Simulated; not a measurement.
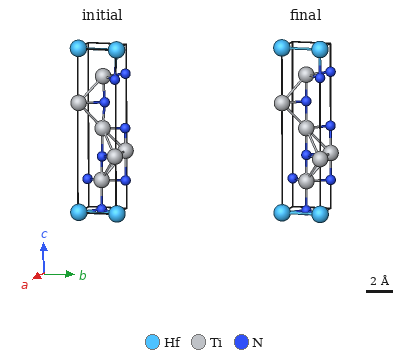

The structure of a crystal of HfTi5N6 (a generated structure, set up in P1) (coarse preliminary run) before (left) and after (right) a relaxation, at one scale.

The picture is a ball-and-stick view of the cell of the calculation, seen slightly off an axis.

The calculation used an electronic-structure code, DFT PBE, scalar-relativistic, plane waves, PAW. Settings: plane-wave cutoff 420 eV; k-point mesh 8 × 8 × 2; occupations gaussian; smearing width 0.2 eV; no spin polarisation; cell and atoms relaxed; force threshold 0.025 eV/Å; at most 60 steps.

Question: Describe what moved and what it gained.

Answer: The run was cut off at its time limit before the relaxation converged, so the last structure is only a point on the way. A Ti atom moves most relative to the cell: 0.22 Å along [1 2 −1]. Largest moves by element: Ti 0.22 Å, N 0.21 Å, Hf 0.13 Å. The volume changes by −0.5 %, with a 3.081 → 3.056 Å (−0.8 %), b 3.051 → 3.048 Å (−0.1 %), c 12.849 → 12.910 Å (+0.5 %), β 89.4° → 90.1°, γ 90.1° → 90.0°. Near-neighbour distances that change, for instance: N–Ti 1.797 → 2.133 Å, Hf–N 2.385 → 2.158 Å, N–Ti 2.399 → 2.172 Å, N–Ti 2.387 → 2.162 Å. Bond angles that change, for instance: Ti–N–Ti 103.3° → 89.3°, Ti–N–Ti 164.8° → 178.5°, Hf–N–Ti 167.1° → 179.5°. The space group stays P1 (No. 1). The energy falls by 2.223 eV per cell of the calculation in 2 geometry steps. The largest force component goes from 4.7 to 0.25 eV/Å. The pressure goes from 9.72 to 0.39 GPa.

Time and hardware: the PBE cell relaxation behind this (12 atoms in its input) was stopped at its time limit after 9.6 min of wall time on one thread of Intel Xeon at 2.5 GHz (Skylake/Cascade Lake), with a peak memory of 0.71 GiB. The command was `dft run input.yaml --threads 1 --pin off --max-ram 2560MiB --backend cpu --events-out ev --progress --plain --runs-dir out`. The host was shared with other jobs. The program was a development build.
